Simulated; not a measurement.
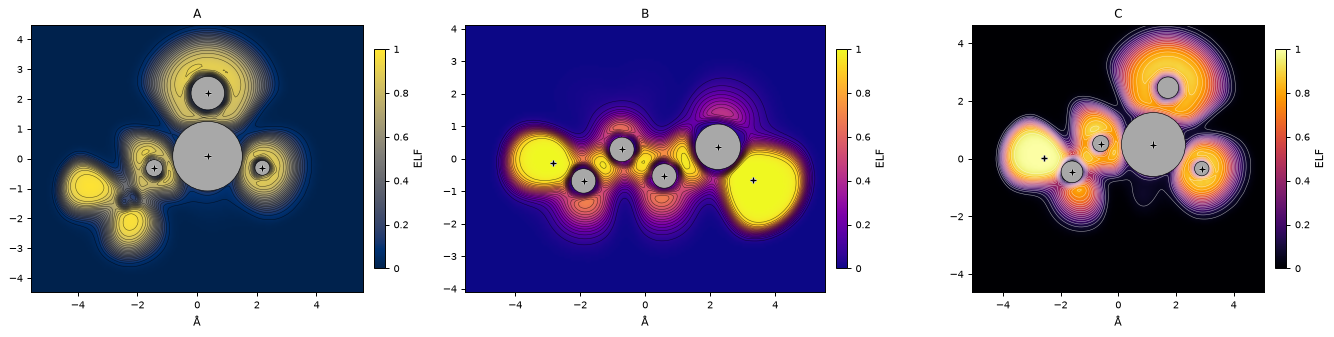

The ELF of 3 systems, each on a plane through atoms (crosses mark nuclei in the plane; grey discs cover the cores).

Method: RKS PBE0-D4/def2-TZVPP.

System 1: C5H14Si (SMILES CC(C)(C)C[SiH3]), the plane of atoms C1, C2 and C5. Geometry: PBE0-D4/def2-TZVP.

```yaml
atoms:
  - { symbol: C, position_ang: [-0.3865, -1.9433, 0.2646] }
  - { symbol: C, position_ang: [-0.0289, -0.5173, -0.1509] }
  - { symbol: C, position_ang: [1.4455, -0.4706, -0.5424] }
  - { symbol: C, position_ang: [-0.8874, -0.1204, -1.3486] }
  - { symbol: C, position_ang: [-0.2996, 0.4186, 1.0391] }
  - { symbol: Si, position_ang: [0.0381, 2.2603, 0.8594] }
  - { symbol: H, position_ang: [0.2144, -2.2644, 1.1201] }
  - { symbol: H, position_ang: [-0.2090, -2.6464, -0.5544] }
  - { symbol: H, position_ang: [-1.4401, -2.0160, 0.5483] }
  - { symbol: H, position_ang: [1.7407, 0.5231, -0.8888] }
  - { symbol: H, position_ang: [1.6515, -1.1784, -1.3499] }
  - { symbol: H, position_ang: [2.0861, -0.7324, 0.3046] }
  - { symbol: H, position_ang: [-0.6381, 0.8801, -1.7111] }
  - { symbol: H, position_ang: [-1.9502, -0.1263, -1.0903] }
  - { symbol: H, position_ang: [-0.7397, -0.8196, -2.1761] }
  - { symbol: H, position_ang: [0.2842, 0.0790, 1.9043] }
  - { symbol: H, position_ang: [-1.3509, 0.3238, 1.3397] }
  - { symbol: H, position_ang: [-0.7852, 2.8852, -0.2112] }
  - { symbol: H, position_ang: [-0.3048, 2.9261, 2.1459] }
  - { symbol: H, position_ang: [1.4680, 2.5479, 0.5638] }
```

System 2: CH4ClFO2SW, the plane of atoms F5, W3 and S6. Geometry: PBE0-D4/def2-TZVP; core potentials replace the inner electrons of W.

```xyz
11

C     1.0912   -1.5440    0.0811
O     0.6126   -0.3646    0.6627
W    -0.3867    1.1047    0.1969
O    -1.7111   -0.1723   -0.2959
F    -1.3716    2.1922   -0.9782
S    -0.8136    1.9929    2.0642
Cl    1.4679    2.0925   -0.7382
H     0.2734   -2.0490   -0.4416
H     1.8891   -1.3042   -0.6284
H     1.4836   -2.1901    0.8676
H    -2.4694    0.1847   -0.7696
```

System 3: CH4ClFMoO2S (SMILES C[O][Mo]([OH])([F])(=[S])[Cl]), the plane of atoms O2, Mo3 and F5. Geometry: PBE0-D4/def2-TZVP; core potentials replace the inner electrons of Mo.

```xyz
11

C     1.0493   -1.5202    0.1087
O     0.6012   -0.3549    0.7384
Mo   -0.3685    1.0962    0.2039
O    -1.6665   -0.1965   -0.2878
F    -1.3326    2.1239   -1.0293
S    -0.8283    2.0415    2.0006
Cl    1.4937    2.0444   -0.7239
H     0.2124   -1.9883   -0.4198
H     1.8396   -1.2678   -0.6063
H     1.4415   -2.2006    0.8662
H    -2.3764    0.1653   -0.8299
```

### Match each panel to its system.

Panel A is system 2, CH4ClFO2SW: the plane holds O, W, F and S. W–O (1.84 Å): the ELF peaks at about 0.80 in the valence shell of O, 0.5 Å from its nucleus, and drops to about 0.30 between the two atoms. Panel B is system 1, C5H14Si: the plane holds C, Si and H. C–C (1.53 Å): the ELF peaks at about 0.95 between the atoms: localised, covalent bonding. Panel C is system 3, CH4ClFMoO2S: the plane holds C, O, Mo, F and H. C–O (1.40 Å): the ELF peaks at about 0.90 between the atoms: a polar covalent bond.

Cost: 3 timed runs behind this (PBE0-D4/def2-TZVPP single point; inputs of 11 to 20 atoms) took 3.3 to 11 s of wall time each, on one NVIDIA H100 GPU, with 2 threads of AMD EPYC 7R13. Launch command of the longest: `dft run in.yaml --threads 2 --pin off --events-out ev --progress --plain --max-ram 32768MiB --backend cuda --devices 0, --max-vram 18GiB`. The hosts and some GPUs were shared, so the times are rough. The program was a development build.
